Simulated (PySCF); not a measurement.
**NMR shielding calculation, with input and output: C₆H₅ClF₃NOSi**

System: C₆H₅ClF₃NOSi, SMILES [O-][n+]1cc([SiH3])c(C(F)(F)F)cc1Cl.
Method: GIAO PBE0/6-31G* NMR shielding, non-relativistic, gas phase (PySCF 2.14.0).

The geometry comes from this level: GFN2-xTB. Figures and captions count atoms from 1; the log counts them from 0 in places.

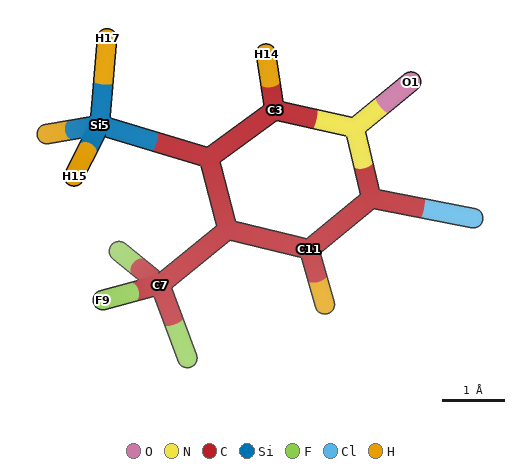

Figure 1. The input geometry (stick view, seen at a tilt; atoms are numbered from 1 in the order of the input).

**Input**
```
{"job": {"xc": "PBE0", "basis": "6-31G*", "kind": "nmr", "pop": false}, "charge": 0, "multiplicity": 1}
O      3.398726     0.908504    -0.351508
N      2.274270     0.397122    -0.189442
C      1.145623     1.141765    -0.298256
C     -0.129051     0.651755    -0.132919
Si    -1.614908     1.837773    -0.294601
C     -0.247615    -0.707993     0.167867
C     -1.598785    -1.333496     0.338691
F     -1.546837    -2.555127     0.881153
F     -2.409493    -0.602775     1.125132
F     -2.247903    -1.470251    -0.833847
C      0.889901    -1.497740     0.280731
C      2.131900    -0.931288     0.102998
Cl     3.580761    -1.829181     0.229470
H      1.331864     2.178638    -0.532530
H     -2.062165     2.149281     1.059672
H     -2.644623     1.198800    -1.104720
H     -1.080688     3.019706    -0.969582
H      0.820266    -2.549176     0.510035
```

The first line tells a small driver script what to run in PySCF; the rest is the geometry in Å.

Run as:
```bash
OMP_NUM_THREADS=1 python <driver script> task.json out
```

**Output**
```
coarse grid: 18272 points
cycle   1  E = -1409.5422231695  dE =  2.719e+00  |g| = 1.257e+00  |ddm| = 4.811e+00
cycle   2  E = -1408.2972014853  dE =  1.245e+00  |g| = 2.710e+00  |ddm| = 3.760e+00
cycle   3  E = -1409.7690550329  dE = -1.472e+00  |g| = 5.815e-01  |ddm| = 3.284e+00
cycle   4  E = -1409.8438384115  dE = -7.478e-02  |g| = 1.435e-01  |ddm| = 7.337e-01
cycle   5  E = -1409.8464719559  dE = -2.634e-03  |g| = 9.566e-02  |ddm| = 2.122e-01
cycle   6  E = -1409.8485432596  dE = -2.071e-03  |g| = 2.022e-02  |ddm| = 1.087e-01
cycle   7  E = -1409.8486428281  dE = -9.957e-05  |g| = 6.556e-03  |ddm| = 2.489e-02
cycle   8  E = -1409.8486520038  dE = -9.176e-06  |g| = 1.696e-03  |ddm| = 6.864e-03
final grid: 174792 points
cycle   9  E = -1409.7710688340  dE = -1.376e-05  |g| = 1.477e-02  |ddm| = 3.680e-02
cycle  10  E = -1409.7708630772  dE =  2.058e-04  |g| = 3.394e-02  |ddm| = 4.647e-02
cycle  11  E = -1409.7711130049  dE = -2.499e-04  |g| = 3.610e-03  |ddm| = 3.606e-02
cycle  12  E = -1409.7711159192  dE = -2.914e-06  |g| = 4.408e-04  |ddm| = 4.014e-03
cycle  13  E = -1409.7711159513  dE = -3.212e-08  |g| = 2.554e-04  |ddm| = 6.351e-04
cycle  14  E = -1409.7711159658  dE = -1.455e-08  |g| = 6.931e-05  |ddm| = 2.853e-04
cycle  15  E = -1409.7711159669  dE = -1.012e-09  |g| = 2.194e-05  |ddm| = 8.674e-05
cycle  16  E = -1409.7711159670  dE = -1.078e-10  |g| = 7.664e-06  |ddm| = 3.281e-05
```

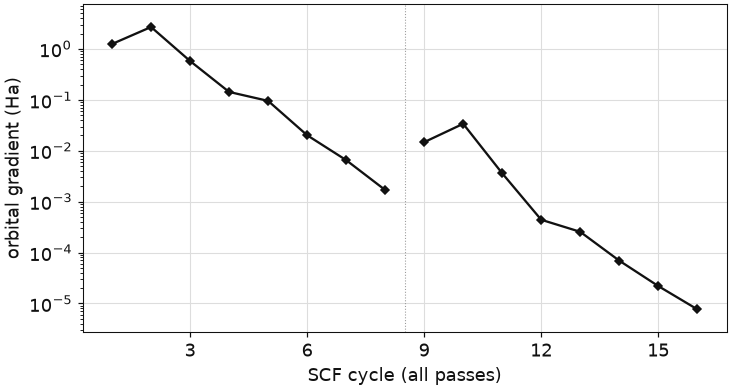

Figure 2. Convergence of the self-consistent field: orbital gradient against the SCF cycle. The dotted line marks the change from a coarse to the final integration grid. The first 8 cycles use a coarse grid, the final grid takes over at cycle 9, and the field converges after 16 cycles in all.

```
converged SCF energy = -1409.7711159670

GIAO shielding tensors (ppm)
atom      isotropic    diamagn.    paramagn.     s11        s22        s33       span
  0 O     -117.907     398.075    -515.982   -461.303   -111.563    219.143    680.445
  1 N      -31.043     318.004    -349.047   -128.460   -117.824    153.156    281.615
  2 C       57.458     256.929    -199.470    -10.878     55.721    127.532    138.410
  3 C       73.897     258.812    -184.915     -7.411     34.247    194.855    202.266
  4 Si     450.590     884.975    -434.385    413.099    463.721    474.950     61.851
  5 C       73.782     259.857    -186.075     -2.493     57.994    165.846    168.339
  6 C       71.093     245.340    -174.247     65.199     68.536     79.544     14.345
  7 F      285.331     471.808    -186.477    215.364    281.821    358.807    143.443
  8 F      271.825     475.534    -203.710    195.265    267.686    352.522    157.257
  9 F      260.286     474.338    -214.052    188.035    250.963    341.861    153.826
 10 C       75.523     261.107    -185.585    -10.137     69.860    166.845    176.982
 11 C       52.142     256.324    -204.183     -2.426     55.376    103.474    105.900
 12 Cl     745.366    1144.555    -399.190    559.570    730.174    946.353    386.783
 13 H       24.202      30.756      -6.555     19.107     24.569     28.929      9.822
 14 H       27.578      30.256      -2.678     24.016     26.405     32.312      8.296
 15 H       27.448      30.433      -2.985     22.938     28.323     31.083      8.145
 16 H       27.902      30.200      -2.298     23.616     27.091     32.998      9.382
 17 H       24.834      29.990      -5.156     19.431     23.256     31.816     12.384
```

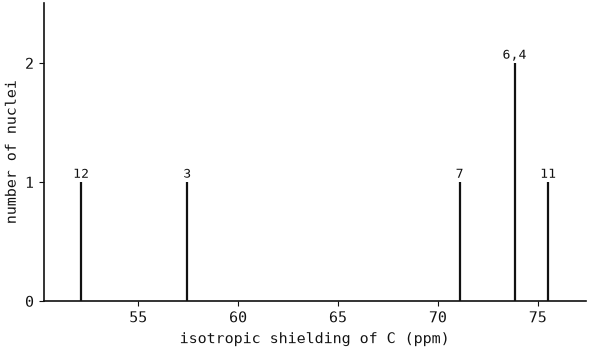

Figure 3. Isotropic shieldings of the carbon nuclei in this fixed geometry, labelled by atom number; shielding grows to the right, so chemical shift grows to the left. The least shielded is C12 (52.1 ppm), the most shielded C11 (75.5 ppm).

**Results in brief**

- outcome: converged
- total energy: −1409.771116 hartree
- HOMO: −6.80 eV
- LUMO: −1.81 eV
- dipole moment: 2.11 D
- isotropic shielding, O: −117.9 ppm
- isotropic shielding, N: −31.0 ppm
- isotropic shielding, C: 52.1 to 75.5 ppm
- isotropic shielding, Si: 450.6 ppm
- isotropic shielding, F: 260.3 to 285.3 ppm
- hardware: 1 CPU thread, shared host
- wall time: 33 s
- peak memory: 0.97 GiB

Hardware: one thread of AMD EPYC 9R45. The machine was shared with other jobs.
